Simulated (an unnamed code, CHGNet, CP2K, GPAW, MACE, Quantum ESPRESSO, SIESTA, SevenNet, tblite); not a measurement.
# Quantum ESPRESSO runs on hcp Mg, size series (64 atoms)

How near does Quantum ESPRESSO come to plane waves for hcp Mg, size series (64 atoms)?

Calculated with Quantum ESPRESSO 7.5; the method is named at each step.

## 1. The starting structure

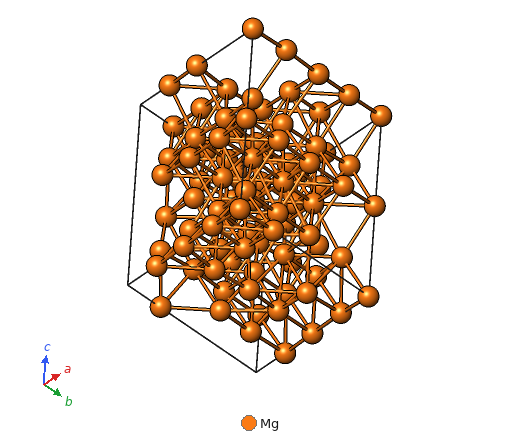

Start, viewed from a free direction; magnesium orange. Some periodic images of atoms are drawn too.

The cell holds 64 atoms: 64 Mg. Its edges and angles: a = 12.836 Å, b = 12.836 Å, c = 10.422 Å, α = 90.0°, β = 90.0°, γ = 120.0°. It derives from Mg (hcp), repeated 4×4×2. Hcp Mg (a = 3.209 Å, c = 5.211 Å), 4 x 4 x 2 conventional cells; every coordinate displaced by a Gaussian of 0.03 Å. Then every atom was moved at random, 0.05 Å r.m.s. a Cartesian component.

The yardstick, on the same geometry:

```
method                 : Kohn-Sham DFT, PBE, PAW, plane waves (unnamed code); cutoff 420 eV, Γ point, fermi-dirac smearing of 0.05 eV; PAW set soft_2
r.m.s. force component : 0.1698 eV/Å
longest force          : 0.5453 eV/Å
pressure               : -0.388 GPa
SCF cycles             : 8
time                   : 18 s on 4 threads of Arm Neoverse V1, shared host
CPU time               : 67 s
```

## 2. PBE, sssp-1.3.0-efficiency, 45/360 Ry

Method: Kohn-Sham DFT, PBE, SSSP efficiency 1.3.0 pseudopotentials, plane waves.

File pw.in:

```
&control
  calculation = 'scf'
  pseudo_dir = './pseudo'
  outdir = './tmp'
  disk_io = 'none'
  tprnfor = .true.
  tstress = .true.
/
&system
  ibrav = 0
  nat = 64
  ntyp = 1
  ecutwfc = 45
  ecutrho = 360
  nosym = .true.
  occupations = 'smearing'
  smearing = 'fd'
  degauss = 0.003675
/
&electrons
  conv_thr = 3.2e-07
  electron_maxstep = 100
  mixing_beta = 0.2
  mixing_mode = 'local-TF'
  diagonalization = 'david'
/
ATOMIC_SPECIES
Mg 24.305 Mg.upf
CELL_PARAMETERS angstrom
12.83600 0.00000 0.00000
-6.41800 11.11630 0.00000
0.00000 0.00000 10.42200
ATOMIC_POSITIONS crystal
Mg 0.99616 0.99948 0.99967
Mg 0.07718 0.16389 0.23533
Mg 0.99592 0.99945 0.50077
Mg 0.08602 0.17232 0.74943
Mg 0.00107 0.25599 0.00279
Mg 0.08472 0.41578 0.25303
Mg 0.00285 0.24596 0.49653
Mg 0.07941 0.41752 0.74278
Mg 0.00008 0.50890 0.99228
Mg 0.07653 0.65779 0.24975
Mg 0.99486 0.49435 0.49546
Mg 0.08797 0.66500 0.75347
Mg 0.99842 0.74849 0.99272
Mg 0.08743 0.91697 0.24079
Mg 0.00105 0.75093 0.49010
Mg 0.08350 0.92150 0.76448
Mg 0.25707 0.00059 0.99817
Mg 0.33456 0.16676 0.24410
Mg 0.25435 0.99729 0.50138
Mg 0.33152 0.16019 0.75281
Mg 0.25199 0.25307 0.99543
Mg 0.32913 0.40328 0.25678
Mg 0.24509 0.25123 0.50046
Mg 0.33120 0.40740 0.75113
Mg 0.24614 0.50612 0.00011
Mg 0.33355 0.66856 0.25303
Mg 0.25065 0.49368 0.50705
Mg 0.33558 0.66479 0.74992
Mg 0.24105 0.74694 0.00103
Mg 0.33348 0.91637 0.25413
Mg 0.24573 0.75095 0.49241
Mg 0.34519 0.91748 0.75136
Mg 0.50103 0.99766 0.00364
Mg 0.58297 0.17171 0.24839
Mg 0.49200 0.00013 0.49805
Mg 0.58733 0.16946 0.75722
Mg 0.49037 0.24522 0.99682
Mg 0.57785 0.40730 0.23869
Mg 0.50032 0.24776 0.50295
Mg 0.58477 0.41442 0.74014
Mg 0.50758 0.50206 0.00236
Mg 0.59242 0.67254 0.24557
Mg 0.49809 0.49573 0.50096
Mg 0.57791 0.66301 0.75057
Mg 0.49225 0.73928 0.00875
Mg 0.59457 0.92127 0.24426
Mg 0.49706 0.73861 0.49218
Mg 0.58289 0.91649 0.74478
Mg 0.75186 0.99863 0.01117
Mg 0.83111 0.16266 0.25013
Mg 0.74780 0.00730 0.50239
Mg 0.83508 0.16276 0.75923
Mg 0.75226 0.24870 0.00657
Mg 0.83276 0.41324 0.24668
Mg 0.75872 0.25492 0.50507
Mg 0.82094 0.41136 0.74348
[... 4 atom lines left out ...]
Mg 0.74499 0.74060 0.00052
Mg 0.82794 0.91621 0.24743
Mg 0.74360 0.74382 0.49816
Mg 0.84095 0.91391 0.74962
K_POINTS gamma
```

Started as:

```
> OMP_NUM_THREADS=1 mpirun -np 4 pw.x -in pw.in > output.txt
```

The log of the run:

```text
Program PWSCF
     gamma-point specific algorithms are used
     Parallelization info
     sticks:   dense  smooth     PW     G-vecs:    dense   smooth      PW
     Min        3649    1820    452               289370   102295   12804
     Max        3650    1824    454               289374   102296   12807
     Sum       14599    7291   1813              1157489   409183   51223
     bravais-lattice index     =            0
     lattice parameter (alat)  =      24.2565  a.u.
     unit-cell volume          =   10035.4682 (a.u.)^3
     number of atoms/cell      =           64
     number of atomic types    =            1
     number of electrons       =       128.00
     number of Kohn-Sham states=           77
     kinetic-energy cutoff     =      45.0000  Ry
     charge density cutoff     =     360.0000  Ry
     scf convergence threshold =      3.2E-07
     mixing beta               =       0.2000
     number of iterations used =            8  local-TF  mixing
     Exchange-correlation= SLA  PW   PBX  PBC
                           (   1   4   3   4   0   0   0)
     crystal axes: (cart. coord. in units of alat)
               a(1) = (   1.000000   0.000000   0.000000 )
               a(2) = (  -0.500000   0.866025   0.000000 )
               a(3) = (   0.000000   0.000000   0.811935 )
     reciprocal axes: (cart. coord. in units 2 pi/alat)
               b(1) = (  1.000000  0.577350 -0.000000 )
               b(2) = (  0.000000  1.154701  0.000000 )
               b(3) = (  0.000000 -0.000000  1.231625 )
     PseudoPot. # 1 for Mg:
     Pseudo is Projector augmented-wave + core cor, Zval =  2.0
     atomic species   valence    mass     pseudopotential
     Mg                2.00    24.30500     Mg( 1.00)
     No symmetry found
   Cartesian axes
     number of k points=     1  Fermi-Dirac smearing, width (Ry)=  0.0037
                       cart. coord. in units 2pi/alat
        k(    1) = (   0.0000000   0.0000000   0.0000000), wk =   2.0000000
     Dense  grid:   578745 G-vectors     FFT dimensions: ( 150, 150, 120)
     Smooth grid:   204592 G-vectors     FFT dimensions: ( 108, 108,  90)
     Initial potential from superposition of free atoms
     starting charge     127.9409, renormalised to     128.0000
     Starting wfcs are  256 randomized atomic wfcs
     Self-consistent Calculation
     iteration #  1     ecut=    45.00 Ry     beta= 0.20
     Threshold (ethr) on eigenvalues was too large:
     Diagonalizing with lowered threshold
     total energy              =   -2151.49127196 Ry
     estimated scf accuracy    <       0.28831834 Ry
     iteration #  2     ecut=    45.00 Ry     beta= 0.20
     total energy              =   -2151.47384124 Ry
     estimated scf accuracy    <       0.21912764 Ry
     iteration #  3     ecut=    45.00 Ry     beta= 0.20
     total energy              =   -2151.47978331 Ry
     estimated scf accuracy    <       0.00265869 Ry
     iteration #  4     ecut=    45.00 Ry     beta= 0.20
     total energy              =   -2151.48923986 Ry
     estimated scf accuracy    <       0.00298151 Ry
     iteration #  5     ecut=    45.00 Ry     beta= 0.20
     total energy              =   -2151.48638567 Ry
     estimated scf accuracy    <       0.00373787 Ry
     iteration #  6     ecut=    45.00 Ry     beta= 0.20
     total energy              =   -2151.48686718 Ry
     estimated scf accuracy    <       0.00002612 Ry
     iteration #  7     ecut=    45.00 Ry     beta= 0.20
     total energy              =   -2151.48709183 Ry
     estimated scf accuracy    <       0.00004087 Ry
     iteration #  8     ecut=    45.00 Ry     beta= 0.20
     total energy              =   -2151.48706264 Ry
     estimated scf accuracy    <       0.00004731 Ry
     iteration #  9     ecut=    45.00 Ry     beta= 0.20
     total energy              =   -2151.48707259 Ry
     estimated scf accuracy    <       0.00000765 Ry
     iteration # 10     ecut=    45.00 Ry     beta= 0.20
     total energy              =   -2151.48707266 Ry
     estimated scf accuracy    <       0.00001372 Ry
     iteration # 11     ecut=    45.00 Ry     beta= 0.20
     total energy              =   -2151.48707078 Ry
     estimated scf accuracy    <       0.00000878 Ry
     iteration # 12     ecut=    45.00 Ry     beta= 0.20
     total energy              =   -2151.48707140 Ry
     estimated scf accuracy    <       0.00000096 Ry
     iteration # 13     ecut=    45.00 Ry     beta= 0.20
     End of self-consistent calculation
          k = 0.0000 0.0000 0.0000 ( 25612 PWs)   bands (ev):
    -3.3672  -2.1909  -2.1835  -2.1603  -2.1486  -2.1471  -2.0967  -1.9875
    -1.9575  -0.8838  -0.8475  -0.8345  -0.8282  -0.8191  -0.7861  -0.7617
    -0.7571  -0.7484  -0.7162  -0.6964  -0.6880   0.1776   0.2220   0.2297
     0.2478   0.2550   0.3087   1.3564   1.3656   1.3890   1.3984   1.4122
     1.4231   1.4795   1.5198   1.5246   1.5387   1.5413   1.5531   1.5768
     1.5892   1.6025   1.6108   1.6340   1.6435   1.8866   2.2563   2.4212
     2.4291   2.4332   2.4418   2.4591   2.4670   2.9531   2.9566   2.9753
     2.9948   2.9974   3.0418   3.0778   3.0837   3.0909   3.1048   3.1149
     3.1287   3.3782   3.3849   3.4086   3.4178   3.4381   3.4809   4.4510
     4.4796   4.4881   4.5314   4.5572   4.5809
     the Fermi energy is     3.1865 ev
!    total energy              =   -2151.48707209 Ry
     total all-electron energy =    -25642.956429 Ry
     estimated scf accuracy    <       0.00000025 Ry
     smearing contrib. (-TS)   =      -0.02590731 Ry
     internal energy E=F+TS    =   -2151.46116478 Ry
     The total energy is F=E-TS. E is the sum of the following terms:
     one-electron contribution =      89.82946336 Ry
     hartree contribution      =       0.36082221 Ry
     xc contribution           =    -101.79172899 Ry
     ewald contribution        =    -136.88951432 Ry
     one-center paw contrib.   =   -2002.97020705 Ry
     convergence has been achieved in  13 iterations
     Forces acting on atoms (cartesian axes, Ry/au):
     atom    1 type  1   force =     0.00268976   -0.00042167   -0.00175677
     atom    2 type  1   force =     0.00631376   -0.00134928    0.01487339
     atom    3 type  1   force =     0.00660611   -0.00092171   -0.00376447
     atom    4 type  1   force =    -0.00125115   -0.00563765    0.00021240
     atom    5 type  1   force =     0.00051069    0.00044690   -0.00729395
     atom    6 type  1   force =    -0.00201021   -0.00008537   -0.00243167
     atom    7 type  1   force =    -0.00639602    0.00173226    0.00046060
     atom    8 type  1   force =     0.00232554   -0.00339635    0.00478544
     atom    9 type  1   force =     0.00377653   -0.01288835    0.00653792
     atom   10 type  1   force =     0.00127833    0.00635201   -0.00574614
     atom   11 type  1   force =     0.00473922    0.00619005    0.00423457
     atom   12 type  1   force =    -0.00704420    0.00593760   -0.01608565
[...]
atom   60 type  1   force =     0.00676557    0.00038190    0.00354887
     atom   61 type  1   force =     0.00249064    0.01060038   -0.00721903
     atom   62 type  1   force =     0.01271856   -0.00204723    0.00955536
     atom   63 type  1   force =     0.00284084    0.00675270   -0.00150149
     atom   64 type  1   force =    -0.01226665    0.00011359    0.00255010
     Total force =     0.091171     Total SCF correction =     0.000286
     Computing stress (Cartesian axis) and pressure
          total   stress  (Ry/bohr**3)                   (kbar)     P=       -5.08
  -0.00000856   0.00000270   0.00000036           -1.26        0.40        0.05
   0.00000270  -0.00000880  -0.00000208            0.40       -1.29       -0.31
   0.00000036  -0.00000208  -0.00008616            0.05       -0.31      -12.67
     Message from routine punch:
     Nothing written, as per user request (disk_io='none')
```

Banners, paths, timers and routine set-up lines are dropped from the logs unmarked, and long logs keep their key lines alone; longer cuts are marked.

Numbers from this run, and their distance from the reference:

* r.m.s. force component: 0.1692 eV/Å
* r.m.s. difference of force components: 0.752 meV/Å
* longest difference of force vectors: 2.314 meV/Å
* force difference over r.m.s. force: 0.4429 %
* slope of forces against the reference's: 0.9962
* correlation of force components: 1
* pressure: -0.5073 GPa
* pressure difference: -0.1193 GPa

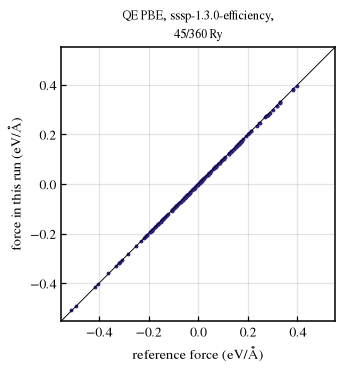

Force components against those of the reference; the line marks equality.

Local excerpt of 13 atoms (numbers count through the whole input) about Mg22, picked at random; x, y, z are measured from there.

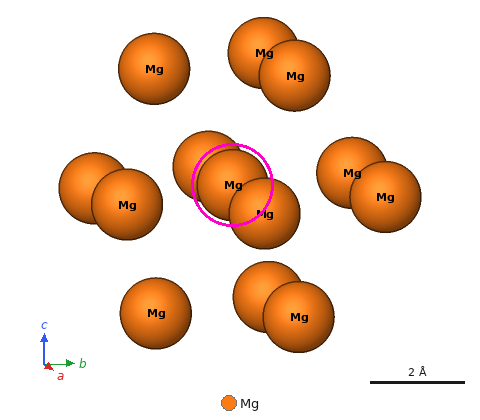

The atoms of the table, within 3.4 Å (arrows a, b, c point along x, y, z); some may hide others; the central atom is ringed.

```csv
atom,x,y,z,distance (Å),bonds,Fx,Fy,Fz (eV/Å)
Mg22,0.00,0.00,0.00,0.00,12,-0.055,0.378,-0.162
Mg23,-0.10,-1.69,2.54,3.05,12,0.246,-0.304,-0.051
Mg18,1.59,-2.63,-0.13,3.07,12,-0.104,-0.140,0.213
Mg2,-1.70,-2.66,-0.22,3.16,12,0.162,-0.035,0.382
Mg43,1.58,1.03,2.54,3.16,12,0.044,-0.011,-0.158
Mg38,3.17,0.04,-0.19,3.17,12,0.021,0.269,0.315
Mg21,-0.03,-1.67,-2.72,3.19,12,-0.058,-0.070,0.087
Mg27,-1.59,1.00,2.61,3.21,12,-0.132,0.150,-0.125
Mg6,-3.22,0.14,-0.04,3.22,12,-0.052,-0.002,-0.063
Mg41,1.66,1.10,-2.65,3.31,12,-0.207,-0.171,-0.151
Mg26,-1.65,2.95,-0.04,3.38,12,0.019,-0.107,-0.042
Mg25,-1.73,1.14,-2.68,3.38,12,0.143,-0.191,0.010
Mg42,1.65,2.99,-0.12,3.42,12,-0.147,-0.319,0.214
```

Forces lie 0.44 % from the reference's.

## 3. Summary of results

- force difference from the reference: QE PBE, sssp-1.3.0-efficiency, 45/360 Ry, 0.44 %

PBE on plane waves or a grid with other potentials, cutoffs or grids differs from the reference by 0.44 % (QE PBE, sssp-1.3.0-efficiency, 45/360 Ry) of the r.m.s. force; this holds the reference's own error, so differences of a few per cent don't tell which side is nearer the exact PBE result (QE's 45 Ry are 612 eV, against the reference's 420 eV). The potentials hold different valence shells: 640 electrons in the reference, 128 in Quantum ESPRESSO with SSSP; this bears on differences. The electronic-structure runs sample only Γ, in a cell whose shortest periodic width is 10 Å, which is coarse for a cell with partly filled levels.

[Also dropped from logs without a mark: logging warnings of Python, and SIESTA's first energy breakdown and zero terms.]

[Logs are printed without paths, hosts, clocks, repeated set-up lines and the standing remarks that a program may print on its own settings, such as how far it seeks lower states.]

[Hosts, paths, dates, database ids (printed as entryN), source tags and the programs' standing remarks are cut or masked in the printed files.]
